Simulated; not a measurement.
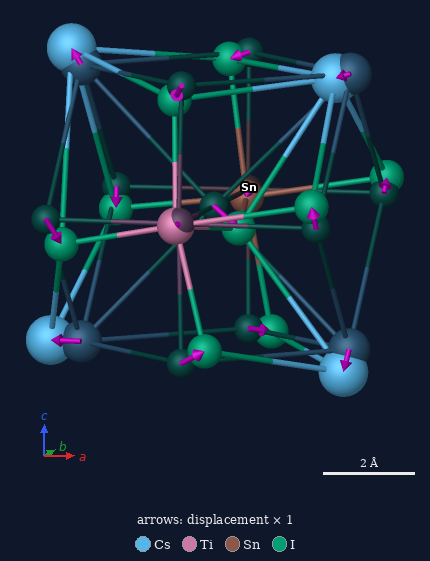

A relaxation of a defect cell of composition Cs8TiSn7I24. The starting structure is drawn faded, the final one solid; purple arrows show the displacements, at their true length.

Style: ball-and-stick. Shown: the atoms within 5.0 Å of the atom that moves most (axes of the cell of the calculation), slightly off an axis.

All numbers below come from an electronic-structure code, DFT, PBEsol, PAW, plane waves.

The input:
```yaml
crystal:
  lattice:
    - [12.314462, 0.000000, 0.000000]
    - [0.000000, 12.314462, 0.000000]
    - [0.000000, 0.000000, 12.314462]
  atoms:
    - { symbol: Cs, position: [0.999323, 0.998866, 0.001593] }
    - { symbol: Cs, position: [0.002122, 0.999872, 0.501765] }
    - { symbol: Cs, position: [0.000715, 0.499861, 0.998909] }
    - { symbol: Cs, position: [0.000889, 0.500922, 0.501072] }
    - { symbol: Cs, position: [0.501017, 0.002242, 0.999875] }
    - { symbol: Cs, position: [0.499632, 0.000911, 0.499741] }
    - { symbol: Cs, position: [0.498849, 0.501852, 0.999589] }
    - { symbol: Cs, position: [0.501913, 0.501005, 0.499382] }
    - { symbol: Ti, position: [0.247547, 0.248902, 0.250001] }
    - { symbol: Sn, position: [0.248374, 0.251928, 0.745159] }
    - { symbol: Sn, position: [0.247395, 0.747318, 0.252450] }
    - { symbol: Sn, position: [0.249176, 0.751695, 0.747954] }
    - { symbol: Sn, position: [0.748536, 0.250576, 0.246684] }
    - { symbol: Sn, position: [0.751133, 0.250949, 0.750021] }
    - { symbol: Sn, position: [0.747521, 0.747837, 0.252040] }
    - { symbol: Sn, position: [0.751482, 0.747464, 0.748985] }
    - { symbol: I, position: [0.252100, 0.250174, 0.996847] }
    - { symbol: I, position: [0.252880, 0.249665, 0.499945] }
    - { symbol: I, position: [0.248490, 0.746340, 0.000202] }
    - { symbol: I, position: [0.248162, 0.752317, 0.500402] }
    - { symbol: I, position: [0.751415, 0.252075, 0.999875] }
    - { symbol: I, position: [0.749124, 0.247050, 0.500723] }
    - { symbol: I, position: [0.749349, 0.752762, 0.999570] }
    - { symbol: I, position: [0.749512, 0.747332, 0.500568] }
    - { symbol: I, position: [0.000417, 0.250406, 0.249872] }
    - { symbol: I, position: [0.000168, 0.248880, 0.750456] }
    - { symbol: I, position: [0.002156, 0.750243, 0.249587] }
    - { symbol: I, position: [0.000180, 0.749273, 0.749390] }
    - { symbol: I, position: [0.502067, 0.252420, 0.248432] }
    - { symbol: I, position: [0.499190, 0.248484, 0.750677] }
    - { symbol: I, position: [0.499490, 0.749695, 0.253520] }
    - { symbol: I, position: [0.500817, 0.751070, 0.751026] }
    - { symbol: I, position: [0.249970, 0.000352, 0.249380] }
    - { symbol: I, position: [0.248392, 0.000469, 0.750316] }
    - { symbol: I, position: [0.247384, 0.503251, 0.251010] }
    - { symbol: I, position: [0.248652, 0.501278, 0.751549] }
    - { symbol: I, position: [0.750061, 0.999801, 0.251530] }
    - { symbol: I, position: [0.749702, 0.998544, 0.749182] }
    - { symbol: I, position: [0.749465, 0.498744, 0.251538] }
    - { symbol: I, position: [0.751093, 0.499874, 0.750380] }
  symmetry: { detect: false }
kpoints:
  mp_grid: { grid: [1, 1, 1], shift: [0.25, 0.25, 0.25] }
hamiltonian:
  xc: pbesol
scf:
  occupations: { method: fermi_dirac, width: 0.01 }
relax:
  f_tol: 0.03
  max_steps: 80
  escape_saddle: false
  adjacent_minimum: "off"
output:
  forces: true
  eigenvalues: true
  populations: true
```

Launched with:
```bash
dft run in.yaml --threads 8 --pin off --max-ram 118750MiB --runs-dir r --events-out ev --progress --plain --backend cuda --devices 0, --max-vram 170GiB
```

Q: Describe the change and its energy.

A: I35 moves most: 0.84 Å roughly along [2 −1 −1]. Largest moves by element: I 0.84 Å, Cs 0.71 Å, Sn 0.28 Å, Ti 0.11 Å. The lattice vectors keep their values. Among the contacts that change: Cs3–I17 4.363 → 5.563 Å, Cs4–I35 4.324 → 5.500 Å, Cs3–I19 4.304 → 5.359 Å, Cs7–I29 4.339 → 5.206 Å. Bond angles that change, for instance: Ti9–I35–Sn11 179.9° → 151.1°, Cs7–I35–Cs8 89.3° → 110.7°, Cs7–I35–Ti9 89.6° → 107.1°. The energy falls by 0.840 eV per cell of the calculation in 26 geometry steps. Largest force component: 0.92 eV/Å at the start, 0.028 eV/Å at the end. The forces were under the threshold at step 9 (counted from 0), but the run went on from there.

Time and hardware: the PBEsol relaxation behind this (40 atoms in its input) took 33 s (wall time) on one NVIDIA GB200 GPU, with 8 threads of Arm Neoverse V2. The host was shared, so the time is rough. The program was a development build.
